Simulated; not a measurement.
# Stack of honeycomb ZnO under 1T-NiS2, shifted by a third of the diagonal in a perpendicular field, part 2 of 2

What dipole does a perpendicular field induce in the stack of honeycomb ZnO under 1T-NiS2, shifted by a third of the diagonal, and does the gap follow? A positive field points along +c.

Plane-wave DFT, PBE-D3(BJ), built-in PAW.

So far. Step 2 (Relaxation): The lattice constant a goes from 3.320 to 3.299 Å.

**3. Single point, field 0, start network**

A sawtooth potential applies the field, turning back in the middle of the vacuum. With the dipole correction the typed value is the field outside the slab. The induced dipole is small, so the SCF threshold is tight.

The cell differs from the one that the last finished run ended in (c 40.987 → 23.116 Å).

File input.yaml:

```yaml
crystal:
  lattice:
    - [3.299025907, 0.0, 0.0]
    - [-1.6495129535, 2.8570402432, 0.0]
    - [0.0, 0.0, 23.1159702392]
  atoms:
    - { symbol: O, position: [0.6666666667, 0.3333333333, 0.3893412176] }
    - { symbol: Zn, position: [0.3333333333, 0.6666666667, 0.3919981328] }
    - { symbol: S, position: [0.0, 0.0, 0.5080746293] }
    - { symbol: Ni, position: [0.3333333333, 0.6666666667, 0.5592272322] }
    - { symbol: S, position: [0.6666666667, 0.3333333333, 0.6106587824] }
kpoints:
  mp_grid: { grid: [18, 18, 1] }
  band_path:
    path: [[0, 0, 0], [0.5, 0, 0], [0.33333333, 0.33333333, 0], [0, 0, 0]]
    npoints: 16
hamiltonian:
  xc: pbe
  dispersion: d3bj
scf:
  occupations: { method: fermi_dirac, width: 0.02585 }
  convergence: { dr2_threshold: 1.0e-10 }
efield:
  axis: 3
  dipole_correction: true
  ramp_position: 0.97
  ramp_width: 0.06
  amplitude: 0
output:
  dos: { projected: true, e_range: [-6, 5] }
  write_potential: true
  write_density: true
  volumetric_format: npy
  elf: true
```

Launch:

```sh
$ dft run input.yaml --threads 2 --pin off --max-ram 3072MiB --backend cpu --events-out ev --progress --plain --runs-dir out
```

Numbers of over 12 decimals in the logs are rounded to 6 here.

The program printed:

```text
[...]
Crystal: 5 atoms, lattice volume = 217.878 Å³
Basis set: ecut = 420 eV, 4337 PW (Γ)
Bands: 29, of which v1, the nominal top of the filled ones, is band 24 counted from 1 (23 counted from 0)
Symmetry: 6 space group operations
[...]
k-points: 37 of 324 (time reversal used)
[...]
SCF iter   1: F=—  HF=-11532.114544 eV  |F-HF|=—  |Δ(HF+E_count)|=         —  Δρ=8.13e-3  dr2=2.86e-1  ethr=1.77e-3  p=-0.054 e·Å  D=-4.52e-2 V/Å  ΔV_dip=1.04 eV  dr2_dipole=5.36e-2  V_vac-E_F(+/−)=5.72/4.68 eV  ⟨swp⟩=9.6  Hψ=5978  notcnv=0
efield: sawtooth ramp at fractional position 0.9700 (set: `efield.ramp_position`, or a place that a band, a saddle search or an elastic batch's reference lends), width 0.0600; the density the first Hamiltonian is built on has a dipole p = -0.054 e·Å; the dipole correction subtracts the counter field D = -4.52e-2 V/Å, which shifts the + side's vacuum level by +1.04 eV against the − side's; the planar-averaged density in the ramp window peaks in size at 1.9e-5 e/Å³
[...]
SCF iter   2: F=—  HF=-11533.861525 eV  |F-HF|=—  |Δ(HF+E_count)|=    1.75e0  Δρ=9.97e-2  dr2=9.07e1  ethr=5.97e-4  p=0.125 e·Å  D=1.04e-1 V/Å  ΔV_dip=-2.40 eV  dr2_dipole=2.43e1  V_vac-E_F(+/−)=3.99/6.39 eV  ⟨swp⟩=5.4  Hψ=2845  notcnv=0  defer=15  recentre
[...]
SCF iter  16: F=-11532.092053 eV  HF=-11532.092053 eV  |F-HF|=5.46e-12  |Δ(HF+E_count)|=  3.64e-11  Δρ=1.03e-7  dr2=1.67e-11  ethr=1.00e-12  p=-0.013 e·Å  D=-1.07e-2 V/Å  ΔV_dip=0.25 eV  dr2_dipole=6.00e-14  V_vac-E_F(+/−)=5.45/5.20 eV  ⟨swp⟩=2.0  Hψ=2965  notcnv=0
SCF 1 converged in 16 iterations: F = -11532.092053 eV  dr2 = 1.67e-11
[...]
NSCF: frozen V_eff on 49 k-points
efield: sawtooth ramp at fractional position 0.9700 (kept from the solve that this one continues, or follows in the run), width 0.0600; the density the first Hamiltonian is built on has a dipole p = -0.013 e·Å; the dipole correction subtracts the counter field D = -1.07e-2 V/Å, which shifts the + side's vacuum level by +0.25 eV against the − side's; the planar-averaged density in the ramp window peaks in size at 1.6e-5 e/Å³
[...]
SCF converged after 16 iterations
Free energy (F): -11532.092053 eV
[...]
Internal energy: -11532.092053 eV  (E = F + TS)
E sigma→0 (E₀):  -11532.092053 eV
Entropy (-TS):   -0.000001 eV (-0.000 meV/atom)
Fermi energy:    -0.671176 eV
Dipole field:    D = -0.010739 V/Å  (p = -0.012931 e·Å, saw-weighted, corrected)
Work function:   Φ+ = 5.4527 eV   Φ− = 5.2044 eV
Levels:          The Fermi level and band energies are counted from a zero that moves with the ramp; work functions are not
[...]
--- Band table (eV; the first three rows and the last of 37) ---
  k-point 0: bands = [... 20 lower, -0.9580, -0.9580, -0.9386, -0.9386, 0.9341, 0.9341, 1.5135, 4.2474, ... 1 higher]
  k-point 1: bands = [... 20 lower, -1.1287, -1.0184, -1.0179, -0.9669, 0.7496, 0.9037, 1.6650, 4.3052, ... 1 higher]
  k-point 2: bands = [... 20 lower, -1.4784, -1.1749, -1.1400, -1.0738, 0.3065, 0.8327, 2.0378, 4.4712, ... 1 higher]
  k-point 36: bands = [... 20 lower, -3.2688, -2.4468, -2.4227, -1.6956, -0.1828, -0.1022, 4.7443, 6.4290, ... 1 higher]
```

Run time: 61 s. Hardware: 2 threads of Intel Xeon at 2.50GHz (Skylake/Cascade Lake), shared host; peak memory 0.62 GiB.

In the SCF lines HF is the Harris–Foulkes energy and dr2 the Hartree energy of the density residual, in eV; the loop may stop once dr2 is under the threshold and the program's other checks hold. Hψ counts applications of the Hamiltonian.

Numbers from this step:

| Property | Result |
| --- | --- |
| dipole along the normal | -0.01293 e·Å |
| gap along the path | 0.5484 eV |
| smallest direct gap along the path | 0.9454 eV |
| step between the vacuum levels | 0.2482 eV |
| ionisation energy, upper face | 5.720 eV |
| electron affinity, upper face | 5.172 eV |
| ionisation energy, lower face | 5.472 eV |
| gap, the smaller of path and mesh | 0.5484 eV |

Running mean over a fixed 2.7 Å (it still follows the layers) of the planar mean; the ramp of the sawtooth is left out. The electron's electrostatic potential energy less the Fermi level by z:

```csv
z (Å),electron's electrostatic potential energy less the Fermi level (eV)
4,5.20
5,5.20
6,5.17
7,4.52
8,-0.858
9,-2.78
10,-2.88
11,-2.05
12,-6.84
13,-9.13
14,-5.99
15,-0.235
16,4.31
17,5.40
18,5.45
19,5.45
20,5.45
```

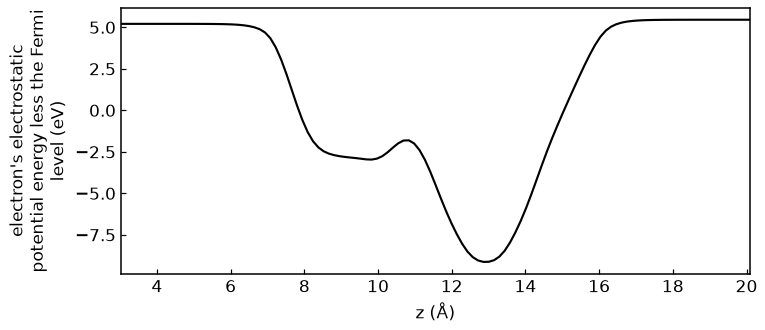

Electron's electrostatic potential energy less the Fermi level against z.

The density of states has structure finer than the step of the table below, so its rows give means over 0.5 eV, whole bins alone (the curve runs from -6 to 2.27 eV). Peaks (eV: height): -5.50: 13.8, -5.42: 14.5, -5.12: 14.0, -5.01: 39.6, -4.81: 14.4, -2.42: 13.5, -1.09: 15.5.

The density of states by energy, zero at the Fermi level of the run, which the smearing sets inside the gap; means over each step:

```csv
energy (eV),density of states (states/eV a cell)
-5.5,7.90
-5.0,10.6
-4.5,4.46
-4.0,4.02
-3.5,3.79
-3.0,3.79
-2.5,6.40
-2.0,6.26
-1.5,4.22
-1.0,4.86
-0.5,2.10
0.0,0.00150
0.5,3.18
1.0,3.65
1.5,1.35
2.0,0.00742
```

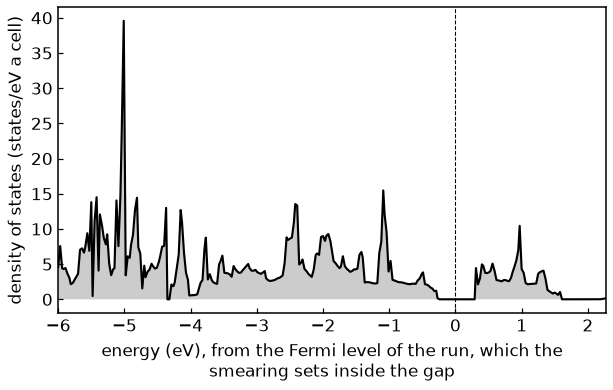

Density of states against energy.

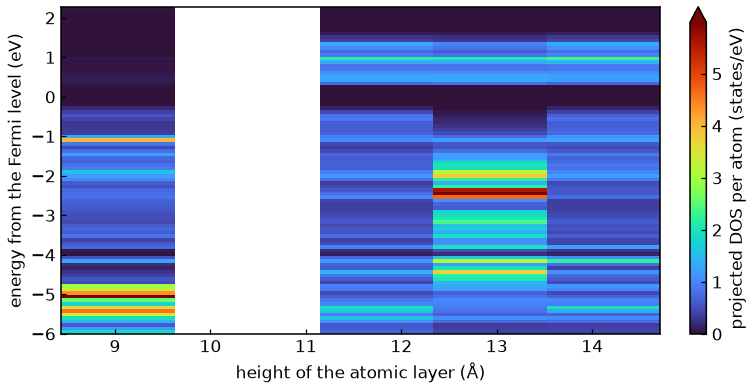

Projected DOS per atom over height of the atomic layer and energy from the Fermi level. Layers: ZnO S Ni S from below.

Electronic bands along the path, in eV, zero at the Fermi level of the run, which the smearing sets inside the gap:

```csv
point,band 21,band 22,band 23,band 24,band 25,band 26,band 27,band 28
Γ,-0.29,-0.29,-0.27,-0.27,1.61,1.61,2.18,4.92
M,-2.35,-2.16,-2.05,-1.10,0.98,1.36,4.84,5.51
K,-2.60,-1.78,-1.75,-1.02,0.49,0.57,5.42,7.10
Γ,-0.29,-0.29,-0.27,-0.27,1.61,1.61,2.18,4.92
```

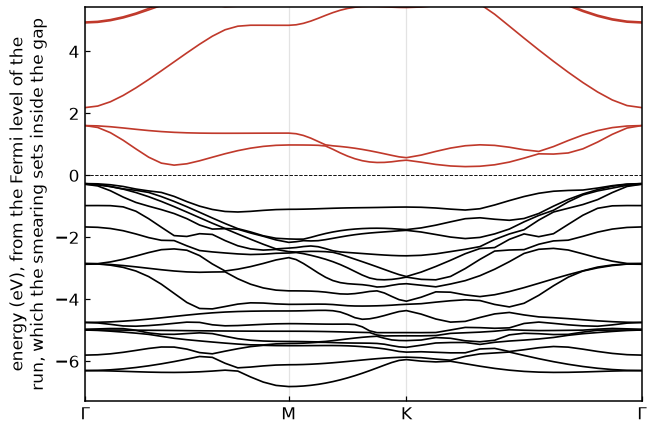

Electronic bands along the path; lines of filled and empty bands in two colours.

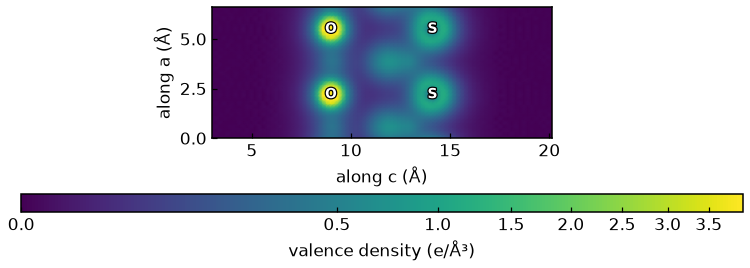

Valence density in the ca plane at fractional y = 0.333, with atoms of O and S within 0.2 Å of it. It is the smooth field of the valence electrons, not physical close to the nuclei. The colour scale is stretched toward low values. The far vacuum is left out of the map.

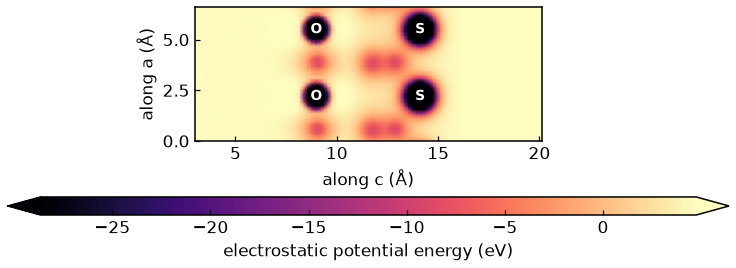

Electrostatic potential energy in the ca plane at fractional y = 0.333, with atoms of O and S within 0.2 Å of it. With pseudopotentials it is smooth inside the atoms' cores, unlike the true potential. The far vacuum is left out of the map.

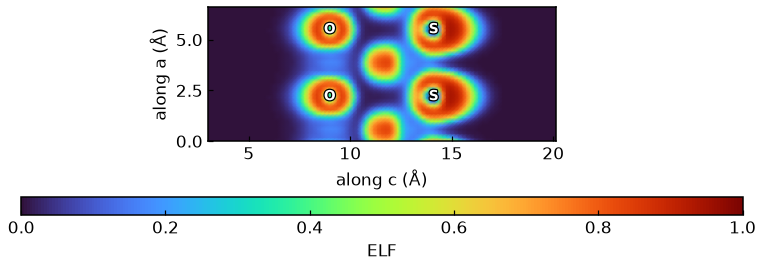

ELF in the ca plane at fractional y = 0.333, with atoms of O and S within 0.2 Å of it. It is the smooth field of the valence electrons, not physical close to the nuclei. The far vacuum is left out of the map.

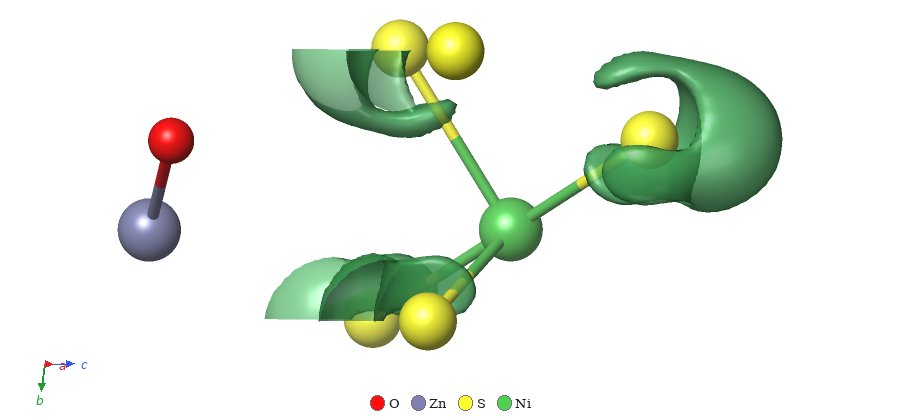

Surface of ELF = 0.85. Bonds to atoms that aren't drawn are left out.

The gap is 0.55 eV, with the valence edge 5.72 eV and the conduction edge 5.17 eV under the upper vacuum level.

**4. Single point, field 0.1 V/Å**

input.yaml, as its differences from that of step 3:

```diff
@@ -25,7 +25,6 @@
   dipole_correction: true
-  ramp_position: 0.97
-  ramp_width: 0.06
-  amplitude: 0
+  ramp_position: 0.9459
+  ramp_width: 0.1035
+  amplitude: 0.1
 output:
-  dos: { projected: true, e_range: [-6, 5] }
   write_potential: true
@@ -33,2 +32 @@
   volumetric_format: npy
-  elf: true
```

The program printed:

```text
[...]
Crystal: 5 atoms, lattice volume = 217.878 Å³
Basis set: ecut = 420 eV, 4337 PW (Γ)
Bands: 29, of which v1, the nominal top of the filled ones, is band 24 counted from 1 (23 counted from 0)
Symmetry: 6 space group operations
[...]
k-points: 37 of 324 (time reversal used)
[...]
k-point 0: bands = [... 20 lower, -0.9575, -0.9575, -0.9344, -0.9344, 0.9561, 0.9561, 1.4779, 3.9759, ... 1 higher]
  k-point 1: bands = [... 20 lower, -1.1196, -1.0219, -1.0201, -0.9583, 0.7715, 0.9257, 1.6281, 4.0347, ... 1 higher]
  k-point 2: bands = [... 20 lower, -1.4561, -1.1823, -1.1367, -1.0618, 0.3284, 0.8547, 1.9972, 4.2071, ... 1 higher]
  k-point 36: bands = [... 20 lower, -3.2478, -2.4243, -2.4031, -1.7117, -0.1593, -0.0813, 4.7487, 6.3726, ... 1 higher]
[key lines of the parts left out:]
SCF converged after 16 iterations
Free energy (F): -11532.092552 eV
Fermi energy:    -0.658184 eV
Dipole field:    D = 0.019009 V/Å  (p = 0.022888 e·Å, saw-weighted, corrected)
```

Elapsed: 62 s, on 2 threads; peak memory 0.6 GiB; 99 s of CPU time.

The dipole is 0.0229 e·Å, 0.0358 e·Å from its value without field, and the gap 0.565 eV.

**5. Single point, field -0.1 V/Å**

input.yaml, as its differences from that of step 4:

```diff
@@ -27,3 +27,3 @@
   ramp_width: 0.1035
-  amplitude: 0.1
+  amplitude: -0.1
 output:
```

The program printed:

```text
[...]
Crystal: 5 atoms, lattice volume = 217.878 Å³
Basis set: ecut = 420 eV, 4337 PW (Γ)
Bands: 29, of which v1, the nominal top of the filled ones, is band 24 counted from 1 (23 counted from 0)
Symmetry: 6 space group operations
[...]
k-points: 37 of 324 (time reversal used)
[...]
k-point 0: bands = [... 20 lower, -0.9789, -0.9789, -0.9219, -0.9219, 0.9129, 0.9129, 1.5476, 4.0125, ... 1 higher]
  k-point 1: bands = [... 20 lower, -1.1416, -1.0269, -1.0120, -0.9621, 0.7283, 0.8824, 1.7002, 4.0715, ... 1 higher]
  k-point 2: bands = [... 20 lower, -1.4994, -1.1738, -1.1423, -1.0789, 0.2854, 0.8114, 2.0763, 4.2388, ... 1 higher]
  k-point 36: bands = [... 20 lower, -3.2890, -2.4687, -2.4416, -1.6798, -0.2055, -0.1222, 4.7397, 6.4846, ... 1 higher]
[key lines of the parts left out:]
SCF converged after 16 iterations
Free energy (F): -11532.095140 eV
Fermi energy:    -0.677960 eV
Dipole field:    D = -0.040535 V/Å  (p = -0.048807 e·Å, saw-weighted, corrected)
```

Run time: 64 s. Hardware: 2 threads; peak memory 0.6 GiB; 98 s of CPU time.

The dipole is -0.0488 e·Å, -0.0359 e·Å from its value without field, and the gap 0.512 eV.

**6. Response, atoms held**

This step: plane-wave DFT, PBE-D3(BJ), built-in PAW; response to a field along the normal, atoms held.

The dipoles give the slope, and the difference of two potentials shows where the field is screened.

This step gave:

* equivalent conductor thickness p/(ε₀AE): 6.882 Å
* distance between the outer atoms: 5.116 Å

Table of dipole of the cell by applied field:

```csv
applied field (V/Å),dipole of the cell (e·Å)
-0.1000,-0.0488
0.0000,-0.0129
0.1000,0.0229
```

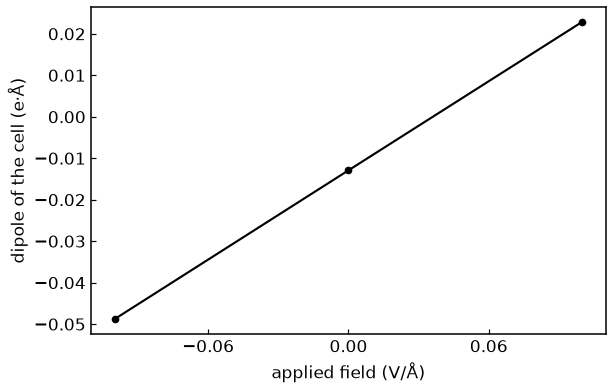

Dipole of the cell, plotted against applied field.

Local field over the applied field, running mean. From the potentials at -0.1 and 0.1 V/Å; running mean over 2.8 Å. Table of local field over applied field by z:

```csv
z (Å),local field over applied field
5,0.996
6,0.966
7,0.805
8,0.493
9,0.232
10,0.141
11,0.120
12,0.0558
13,0.0218
14,0.143
15,0.441
16,0.762
17,0.952
18,0.994
19,0.999
```

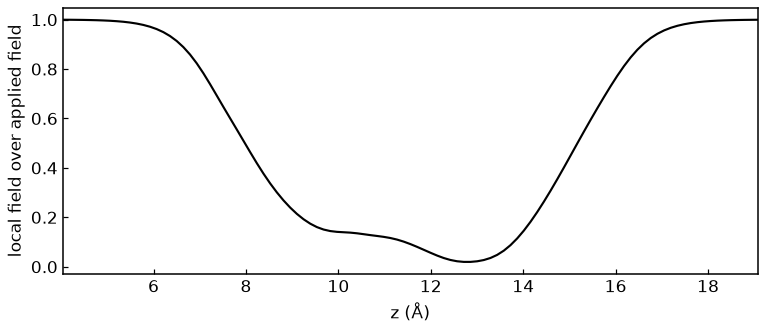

Local field over applied field against z.

The induced electron density oscillates, so the rows of the table below give means over windows of 2 Å about each position, cut where the curve ends. Its maxima inside the range that stand out by 2 % of the span (Å: e/Å³ per V/Å): 8.2: 0.00409, 9.2: 8.8e-4, 11.0: 0.00113, 13.3: 1.5e-4. Its minima: 9.0: -5.7e-4, 9.8: -0.00143, 13.0: -4.0e-5, 15.0: -0.00360.

Electrons, planar mean, per unit field. Induced electron density against z; means over each step:

```csv
z (Å),induced electron density (e/Å³ per V/Å)
6,2.4e-4
8,0.00225
10,-1.6e-4
12,4.5e-4
14,-0.00112
16,-0.00161
18,-4.6e-5
```

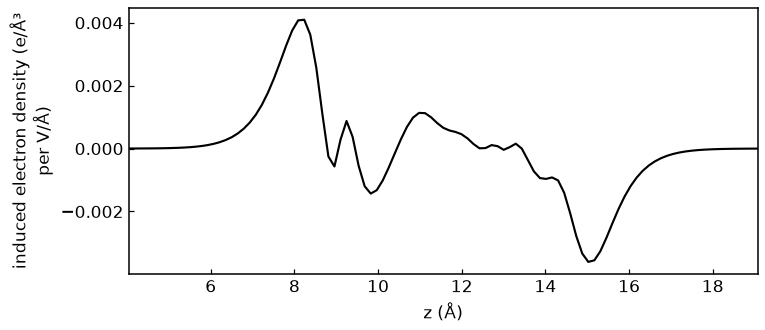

Induced electron density, plotted against z.

The smaller of the gaps on the path and on the k-mesh, counted as 0 under 0.03 eV. Gap against applied field:

```csv
applied field (V/Å),gap (eV)
-0.1000,0.512
0.0000,0.548
0.1000,0.565
```

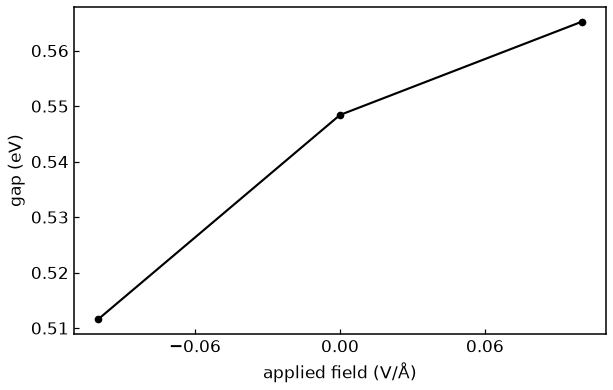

Gap, plotted against applied field.

By hand: between -0.1 and 0.1 V/Å the dipole changes by 0.07170 e·Å, a slope of 0.3585 e·Å²/V. A perfect conductor of thickness t has p = ε₀AEt, so t = 180.95 × 0.3585 / 9.425 = 6.88 Å (e/ε₀ = 180.95 V·Å, A in Å²).

The induced dipole is that of a conductor 6.88 Å thick.

**7. Summary of results**

```
gap without field                          : 0.548 eV
ionisation energy, upper face              : 5.72 eV
electron affinity, upper face              : 5.17 eV
step between the vacuum levels             : 0.248 eV
equivalent conductor thickness, atoms held : 6.88 Å
```

What this shows: The induced dipole equals that of a perfect conductor 6.88 Å thick, while the outer atoms lie 5.12 Å apart; an out-of-plane ε follows only once a thickness t is chosen, by 1 − 1/ε = 6.88 Å / t. The two faces differ: the vacuum level above lies 0.25 eV higher than the one below. The gap goes from 0.55 eV to 0.51 eV at -0.1 V/Å. Semilocal functionals give gaps that are too small, and excitons are not included. The main runs have no spin polarisation; a magnetic state could lie lower and would change these results.

[Logs are printed without paths, hosts, clocks, repeated set-up lines and the standing remarks that a program may print on its own settings, such as how far it seeks lower states.]

[Hosts, paths, dates, database ids (printed as entryN), source tags and the programs' standing remarks are cut or masked in the printed files.]

[Maps of the electrostatic potential energy from the program leave out the sawtooth potential of an applied field or a dipole correction, so their vacuum need not be flat; planar profiles and work functions include it.]
